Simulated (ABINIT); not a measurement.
Input file:

```
# Pseudopotentials
pp_dirpath "./"
pseudos "Sb.GGA_PBE-JTH.xml, P.GGA_PBE-JTH.xml"

# Structure
acell 3*1.0
rprim
     8.9343501243     0.0000000000     0.0000000000
    -4.4671750621     7.7373741832     0.0000000000
     0.0000000000     0.0000000000     5.5317610050
ntypat 2
znucl 51 15
natom 2
typat 1 2
xred
     0.0000000000     0.0000000000     0.4067199200
     0.3333333300     0.6666666700     0.4067311400
chkprim 0
chksymtnons 0
tolsym 1.0e-6

# Plane-wave basis
ecut 544.227725 eV
pawecutdg 40.0

# k points
kptopt 1
ngkpt 7 7 8
nshiftk 1
shiftk 0.0 0.0 0.0

# Exchange and correlation
ixc 11

# Bands and occupations
nband 14
occopt 3
tsmear 0.00183747

# SCF cycle
nstep 100
tolvrs 1.0e-9

# Output
iomode 3
prtwf 0
prteig 0
prtebands 0
enunit 2
prtden 1
prtvha 1
prtvclmb 1
prtpot 1
```

Launched as:

```sh
abinit run.abi > log 2>&1
```

Below, planes, directions and counts refer to the conventional cell (a = 4.73 Å, b = 4.73 Å, c = 2.93 Å, α = 90.00°, β = 90.00°, γ = 120.00°).

Space group P-6m2; a generated structure, not necessarily the stable one.

These are results of ABINIT, ABINIT Kohn-Sham DFT of a periodic cell, PBE, JTH PAW PBE v2.0, not measurements.

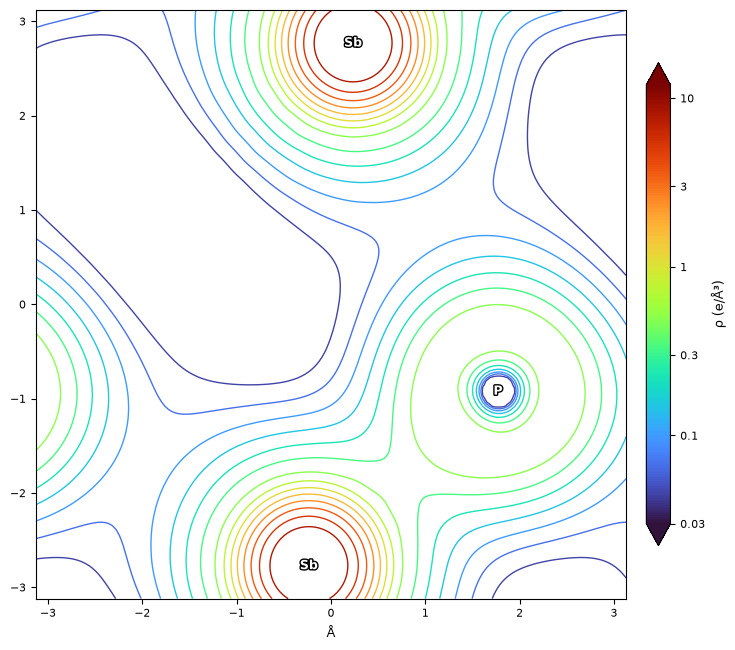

SbP. Valence electron density on the (111) plane of the conventional cell.

Core electrons are frozen (PAW), and the valence fields are smoothed inside the atomic spheres.

Q: What does the map show?

A:
- The plane passes through Sb and P nuclei.
- Sb–P (2.73 Å): ρ at the midpoint is about 0.37 e/Å³.
- Between the atoms the lowest density in this plane is 0.01 e/Å³.

Timing: the ABINIT run behind this (2 atoms in its input) took 30 s (wall time) on one thread of Arm Neoverse V2. The host was shared with other jobs, which can slow a run.
